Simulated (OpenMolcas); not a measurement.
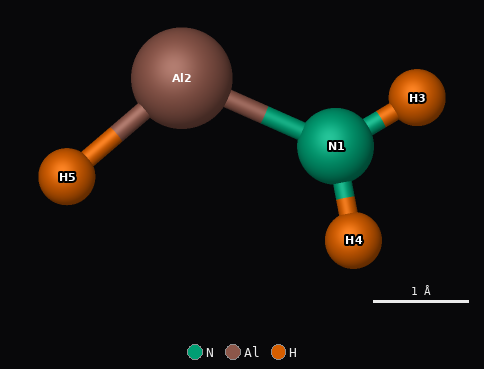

*The structure (ball-and-stick view, seen on its broad side; atoms are numbered from 1 in the order of the input). Sticks mark near contacts.*

Bond lengths as drawn: Al–H 1.60 Å, Al–N 1.77 Å and H–N 1.01 Å.

**Single-point calculation of AlNH$_{3}$ (part 1 of 2)**

System: AlNH$_{3}$, multiplicity 2, SMILES [NH2][AlH].
Method: HF/ANO-RCC-MB, ROHF, DKH2 (OpenMolcas 26.06).

The geometry comes from this level: PBE0-D4/def2-TZVP.

Output:
```
--- Start Module: gateway ---

                                              &GATEWAY

                       available to each process: 1.9 GB of memory, 1 thread

++    Symmetry information:
      ---------------------

                    Character Table for C1

                             E
                    a        1  x, y, xy, Rz, z, xz, Ry, yz, Rx, I
--

++    Basis set information:
      ----------------------

      Basis set label: N.ANO-RCC...2S1P.

      Electronic valence basis set:
      ------------------
      Associated Effective Charge   7.000000 au
      Associated Actual Charge      7.000000 au
      Nuclear Model: Point charge

      Shell  nPrim  nBasis  Cartesian Spherical Contaminant
         s      14       2        X
         p       9       1        X

      Basis set label: AL.ANO-RCC...3S2P.

      Electronic valence basis set:
      ------------------
      Associated Effective Charge  13.000000 au
      Associated Actual Charge     13.000000 au
      Nuclear Model: Point charge

      Shell  nPrim  nBasis  Cartesian Spherical Contaminant
         s      17       3        X
         p      12       2        X

      Basis set label: H.ANO-RCC...1S.

      Electronic valence basis set:
      ------------------
      Associated Effective Charge   1.000000 au
      Associated Actual Charge      1.000000 au
      Nuclear Model: Point charge

      Shell  nPrim  nBasis  Cartesian Spherical Contaminant
         s       8       1        X
--

++    Molecular structure info:
      -------------------------

                    ************************************************
                    **** Cartesian Coordinates / bohr, angstrom ****
                    ************************************************

     Center  Label                x              y              z                     x              y              z
        1      N1              -0.220342      -1.248731       0.330891             -0.116600      -0.660800       0.175100
        2      AL2              1.580945       1.575843       0.228279              0.836600       0.833900       0.120800
        3      H3               0.280624      -2.844605       1.238715              0.148500      -1.505300       0.655500
        4      H4              -1.909190      -1.479278      -0.524210             -1.010300      -0.782800      -0.277400
        5      H5               0.362449       3.857687      -1.351910              0.191800       2.041400      -0.715400

                    ***************************************
                    *    InterNuclear Distances / bohr    *
                    ***************************************

               1 N1            2 AL2           3 H3            4 H4            5 H5
    1 N1       0.000000
    2 AL2      3.351624        0.000000
    3 H3       1.903136        4.717221        0.000000
    4 H4       1.906976        4.699047        3.125270        0.000000
    5 H5       5.408047        3.031261        7.186011        5.859063        0.000000

                    *******************************************
                    *    InterNuclear Distances / angstrom    *
                    *******************************************

               1 N1            2 AL2           3 H3            4 H4            5 H5
    1 N1       0.000000
    2 AL2      1.773603        0.000000
    3 H3       1.007096        2.496246        0.000000
    4 H4       1.009128        2.486629        1.653822        0.000000
    5 H5       2.861815        1.604074        3.802673        3.100483        0.000000

                    **************************************
                    *    Valence Bond Angles / degree    *
                    **************************************
                          Atom centers                 Phi
                      3 H3       1 N1       4 H4       110.22
--

            Nuclear Potential Energy             46.23509202 au

--- Stop Module: gateway /rc=_RC_ALL_IS_WELL_ ---

--- Start Module: seward ---

                                              &SEWARD

                       available to each process: 1.9 GB of memory, 1 thread

               SEWARD will generate:
                  Multipole Moment integrals up to order  2
                  Kinetic Energy integrals
                  Nuclear Attraction integrals (point charge)
                  One-Electron Hamiltonian integrals
                  Velocity integrals
                  Relativistic Douglas-Kroll-Hess integrals:
                    - Parametrization         : EXP
                    - DKH order of Hamiltonian: 2
                    - DKH order of Properties : 0
                         - multipole moment operators
                         - electric potential operators
                         - contact operators
                  Orbital angular momentum around (  0.8702   0.5581   0.2306 )
                  Velocity quadrupole around (  0.8702   0.5581   0.2306 )
                  Atomic mean-field integrals
                  Two-Electron Repulsion integrals

                   Integrals are discarded if absolute value <: 1.00E-14
                   Integral cutoff threshold is set to       <: 1.00E-16

            Nuclear Potential Energy             46.23509202 au

      Basis set specifications :
      Symmetry species         a
      Basis functions           17

--- Stop Module: seward /rc=_RC_ALL_IS_WELL_ ---
--- Module seward spent 3 seconds ---

--- Start Module: scf ---

                                                &SCF

                       available to each process: 1.9 GB of memory, 1 thread

++    Input section:
      --------------

      Header of the integral files:

      Cartesian coordinates in angstrom:
      -----------------------------------------------------
      No.  Label        X            Y            Z
      -----------------------------------------------------
       1   N1        -0.11660000  -0.66080000   0.17510000
       2   AL2        0.83660000   0.83390000   0.12080000
       3   H3         0.14850000  -1.50530000   0.65550000
       4   H4        -1.01030000  -0.78280000  -0.27740000
       5   H5         0.19180000   2.04140000  -0.71540000
      -----------------------------------------------------
      Nuclear repulsion energy =   46.23509202
--

++    Orbital specifications:
      -----------------------

      Symmetry species               1
                                     a
      Frozen orbitals                0
      Occupied orbitals alpha       12
      Occupied orbitals beta        11
      Secondary orbitals alpha       5
      Secondary orbitals beta        6
      Deleted orbitals               0
      Total number of orbitals      17
      Number of basis functions     17
--

      Molecular charge                           0.000

++    Optimization specifications:
      ----------------------------

      SCF Algorithm: Conventional USCF
      D(i)-D(i-1) density differences are used
      Number of density matrices in core                 5
      Maximum number of NDDO SCF iterations            400
      Maximum number of HF SCF iterations              400
      Threshold for SCF energy change             1.00E-09
      Threshold for density matrix                1.00E-04
      Threshold for Fock matrix                   1.50E-04
      Threshold for linear dependence             1.00E-09
      Threshold at which DIIS is turned on        1.50E-01
      Maximum depth in the DIIS procedure                5
      Maximum depth in the BFGS Hessian update          30
      Threshold at which QNR/C2DIIS is turned on  7.50E-02
      Threshold for Norm(delta) (QNR/C2DIIS)      1.00E-03
      All orbitals punched on: UHFORB
--

      Input vectors read from INPORB
      Orbital file label: *Guess orbitals

++ Convergence information
                               UHF SCF        iterations: Energy and convergence statistics

Iter     Tot. SCF        One-elec.       Two-elec.     Energy      Max Dij or  Max Fij      DNorm      TNorm      AccCon     Time
         Energy          Energy          Energy        Change      Delta Norm                                                in Sec.
   1  -298.345841865  -505.991944800   161.411010912   0.00E+00    2.97E-01*   1.74E-01*    6.66E+00   5.67E+01   None         0.
   2  -298.456155107  -504.690263617   159.999016487  -1.10E-01*   1.03E-01*   6.80E-02*    1.41E+00   5.66E+01   EDIIS        0.
   3  -298.468022021  -505.560586988   160.857472944  -1.19E-02*   4.13E-02*   1.91E-02*    4.35E-01   5.67E+01   c2DIIS       0.
   4  -298.470606320  -505.210667517   160.504969174  -2.58E-03*   3.22E-02*   8.81E-03*    1.65E-01   5.66E+01   QNRc2DIIS    0.
   5  -298.470840705  -505.288302403   160.582369675  -2.34E-04*   2.02E-02*   2.73E-03*    5.81E-02   5.66E+01   QNRc2DIIS    0.
   6  -298.470912358  -505.262883390   160.556879009  -7.17E-05*   1.22E-02*   1.23E-03*    3.99E-02   5.66E+01   QNRc2DIIS    0.
   7  -298.470929922  -505.254508099   160.548486154  -1.76E-05*   1.33E-02*   6.77E-04*    2.14E-02   5.66E+01   QNRc2DIIS    0.
   8  -298.470939227  -505.254932036   160.548900786  -9.30E-06*   3.79E-03*   2.02E-04*    2.04E-02   5.66E+01   QNRc2DIIS    0.
   9  -298.470939963  -505.254795647   160.548763660  -7.36E-07*   4.60E-04    4.32E-05     6.22E-03   5.66E+01   QNRc2DIIS    0.
  10  -298.470939990  -505.254763685   160.548731672  -2.63E-08*   8.65E-05    7.06E-06     8.92E-04   5.66E+01   QNRc2DIIS    0.
  11  -298.470939991  -505.254756334   160.548724321  -9.75E-10    8.97E-05    4.00E-06     1.45E-04   5.66E+01   QNRc2DIIS    0.

       Convergence after  11 Iterations
--

 *****************************************************************************************************************************
 *                                             SCF/KS-DFT Program, Final results                                             *
 *                                                       Final Results                                                       *
 *****************************************************************************************************************************

::    Total SCF energy                               -298.4709399906
      One-electron energy                            -505.2547563343
      Two-electron energy                             160.5487243206
      Nuclear repulsion energy                         46.2350920231
      Kinetic energy (interpolated)                   301.9808380622
      Virial theorem                                    0.9883770835
      Total spin, S(S+1)                                0.7548665366
      Total spin, S                                     0.5024303151
      Max non-diagonal density matrix element           0.0000467698
      Max non-diagonal Fock matrix element              0.0000085454

      No orbitals printed

++    Static properties:
      ------------------

      LoProp Charges per center

                   N1       AL2      H3       H4       H5
      Nuclear      7.0000  13.0000   1.0000   1.0000   1.0000
      Electronic  -7.5413 -12.6547  -0.8441  -0.8419  -1.1180

      Total       -0.5413   0.3453   0.1559   0.1581  -0.1180
--

      No orbitals printed

++    Molecular charges:
      ------------------

      Mulliken charges per centre
      ---------------------------

                            N1                      AL2                     H3                      H4                      H5
                     alpha        beta       alpha        beta       alpha        beta       alpha        beta       alpha        beta
      Total        3.8886      3.9285      6.6859      5.7545      0.3973      0.3979      0.4063      0.3858      0.6219      0.5332
      Total              7.8171                 12.4404                  0.7952                  0.7922                  1.1551

      Charge           -0.8171                  0.5596                  0.2048                  0.2078                 -0.1551

      Total electronic charge=   23.000000

      Total            charge=   -0.000000
--

++    Static properties:
      ------------------

      LoProp Charges per center

                   N1       AL2      H3       H4       H5
      Nuclear      7.0000  13.0000   1.0000   1.0000   1.0000
      Electronic  -7.5413 -12.6547  -0.8441  -0.8419  -1.1180

      Total       -0.5413   0.3453   0.1559   0.1581  -0.1180
--

++    Natural Bond Order analysis
      ---------------------------
      Based on LoProp computed density
      -------------------------------------------------------------------------------------
      Atom A       Atom B       Bond Order
      -------------------------------------------------------------------------------------
      NBO located      1.000 non-bonded electrons on atom N1
      NBO located      1.002 non-bonded electrons on atom AL2
      NBO located      1.000 non-bonded electrons on atom AL2
      NBO located      0.999 non-bonded electrons on atom AL2
      NBO located      0.999 non-bonded electrons on atom AL2
      NBO located      0.997 non-bonded electrons on atom AL2
      The remaining    6.718 electrons are to be considered as diffuse
--

++    Molecular orbitals:
      -------------------

      Title: Natural orbitals

      Molecular orbitals for symmetry species 1: a

          Orbital            1         2         3         4         5         6         7         8         9        10
          Energy          -58.6324  -15.4583   -4.9434   -3.2261   -3.2375   -3.1193   -0.9808   -0.6797   -0.7597   -0.4813
          Occ. No.          2.0000    2.0000    2.0000    2.0000    2.0000    2.0000    2.0000    2.0000    2.0000    1.9994
```

Timing: the OpenMolcas run behind this (5 atoms in its input) took 9.3 s of wall time on one thread of AMD EPYC 7571. The command was `pymolcas step1.inp > step1.log`. The host was shared with other jobs.
